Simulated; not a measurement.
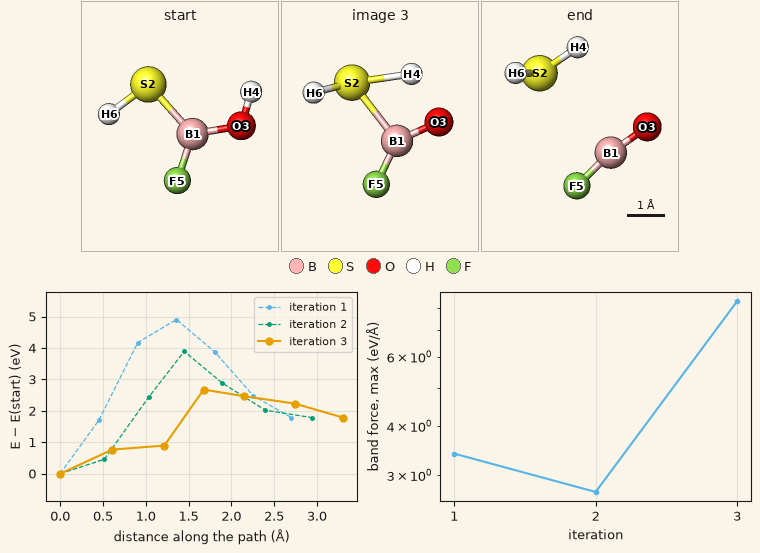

A search for the minimum-energy path of BH2SOF by the nudged elastic band. Images are numbered from 0 (start) to 6 (end). The plot follows the band through its iterations. A ball-and-stick model, seen face on.

Level of theory: RKS PBE0-D4/def2-SVP. Set-up: 5 movable images; climbing image.

> How did the profile develop, and is the result final?

The result isn't final. The band hadn't converged when the run stopped after 3 iterations. The largest component of the band force went from 3.4 to 8.3 eV/Å. The barrier read from it is provisional. The largest force component is 0.21 eV/Å at the start and 0.21 eV/Å at the end; unless such forces sit on atoms held in place, that end is no minimum, and the barrier measured from it can be far off. The settings are unsound (too few iterations), so the numbers of this run aren't to be trusted. The first iteration put the highest image at 4.91 eV. The highest point, image 3, lies 2.68 eV above the start and 0.89 eV above the end; the end is at +1.79 eV relative to the start.

Cost: 15 s on 2 threads of Arm Neoverse V2, with other jobs on the host.
